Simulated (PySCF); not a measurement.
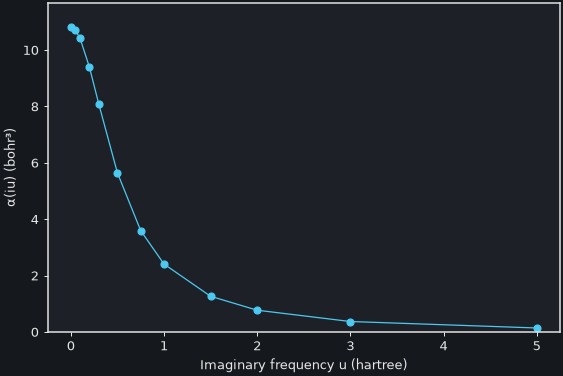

Dipole polarisability at imaginary frequency of As²⁺ ([Ar] 3d¹⁰ 4s² 4p). Coupled response at the HF level; PySCF, aug-cc-pVDZ-DK, spin-free X2C-1e, unrestricted single determinants, no spin-orbit coupling.

What follows from the curve?

The static dipole polarisability is 10.8 bohr³; α(iu) falls to half of it near u = 0.52 hartree. The Casimir–Polder integral gives C₆ = 46.1 hartree bohr⁶ for two such species.
